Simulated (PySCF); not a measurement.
C₂H₃Cl₂Si: GW calculation

- system: C₂H₃Cl₂Si, multiplicity 2
- method: G0W0 (PBE0)/ANO-RCC-MB, UKS, sfX2C (PySCF 2.14.0)

The geometry comes from this level: PBE0-D4/def2-TZVP.

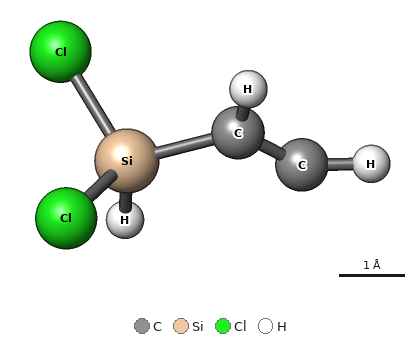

**Figure 1.** The input geometry (ball-and-stick view, seen at a tilt). Bond lengths as drawn: Cl–Si 2.05 Å, C–C 1.30 Å, C–H 1.08 to 1.10 Å, C–Si 1.85 Å and H–Si 1.47 Å.

The input (input.py)
```python
from pyscf import gto, dft
from pyscf.gw.ugw_ac import UGWAC

mol = gto.Mole()
mol.atom = '''
C       -0.467200       1.549800       0.659300
C       -0.193600       0.279100       0.737900
Si       0.301600      -0.635800      -0.791100
Cl      -1.013100      -2.166600      -1.130900
Cl       2.164100      -1.443500      -0.534600
H       -0.772500       2.376400       1.285600
H       -0.249600      -0.262100       1.689000
H        0.322500       0.245600      -1.971100
'''
mol.max_memory = 1860
mol.spin = 1
mol.basis = 'ano-rcc-mb'
mol.verbose = 3
mol.build()

mf = dft.UKS(mol)
mf.xc = 'pbe0'
mf = mf.sfx2c1e()
mf.grids.level = 4
mf.conv_tol = 1e-10
mf.kernel()
if not mf.converged:
    mf = mf.newton().run(mf.mo_coeff, mf.mo_occ)

etot = mf.e_tot
print(f'total energy: {etot:.8f} hartree')

nocc = mol.nelec[0]
orbs = list(range(max(0, nocc - 2), min(mol.nao, nocc + 2)))
mygw = UGWAC(mf)
mygw.orbs = orbs
mygw.kernel()
for s in range(2):
    print('spin', s)
    for p in orbs:
        print('%4d %12.4f %12.4f' % (p + 1, mf.mo_energy[s][p] * 27.211386, mygw.mo_energy[s][p] * 27.211386))
```

Machine: 1 thread of Arm Neoverse V1, 24 GiB of memory available, shared host.

Launch command:
```bash
OMP_NUM_THREADS=1 python input.py
```

Output
```
WARN: HOMO -0.18043320401314 >= LUMO -0.180433204013135

converged SCF energy = -1290.64944197908  <S^2> = 0.76608637  2S+1 = 2.0160222
total energy: -1290.64944198 hartree

WARN: Even tempered Gaussians are generated as DF auxbasis for  H Si C Cl

WARN: GW QP energies may not be sorted from min to max

spin 0
  31      -9.8074     -11.3909
  32      -8.4745      -9.8518
  33      -1.8415       2.2525
  34      -0.8137       3.3408
spin 1
  31      -9.7413     -11.3126
  32      -2.9663       0.5507
  33      -1.3331       2.6677
  34      -0.5970       3.4084
```

Key numbers

| quantity | value |
| --- | --- |
| outcome | converged |
| total energy | −1290.649442 hartree |
| basis functions | 40 |
| ⟨S²⟩ | 0.766 |
| dipole moment | 2.96 D |
| wall time | 33 s |
| peak memory | 0.33 GiB |
